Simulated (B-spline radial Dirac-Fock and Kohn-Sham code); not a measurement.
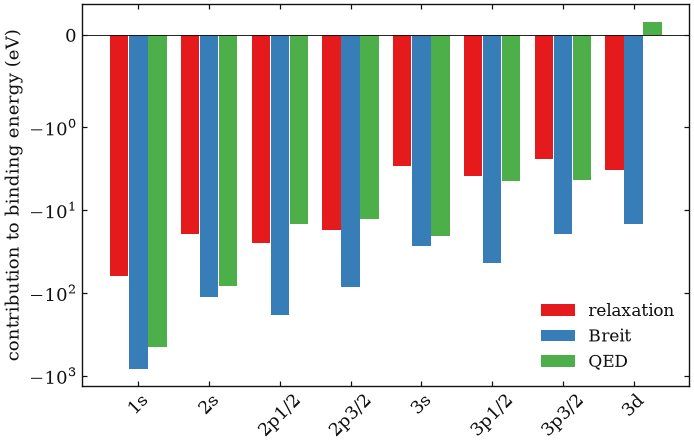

**Figure.** Bars give the relaxation, Breit and QED contributions (eV) to the binding energies of the deepest subshells, counted from the Koopmans value, on an axis that is logarithmic beyond ±1 eV. System: bohrium in charge state +82 (Bh⁸²⁺), configuration [Ar] 3d7. Method: Dirac–Fock ΔSCF (average of configuration, Fermi nucleus, Breit and QED terms, no correlation) (computed with a radial B-spline solver). Open shells are averaged over j.

What can be read from it?

For 1s (bound by 175.70 keV) relaxation contributes −62.1 eV, the Breit interaction −823 eV and QED −446 eV, so Breit is the largest correction there. For 3d the three are −3.27 eV, −15 eV and 0.15 eV. Relaxation is largest in size for 1s.
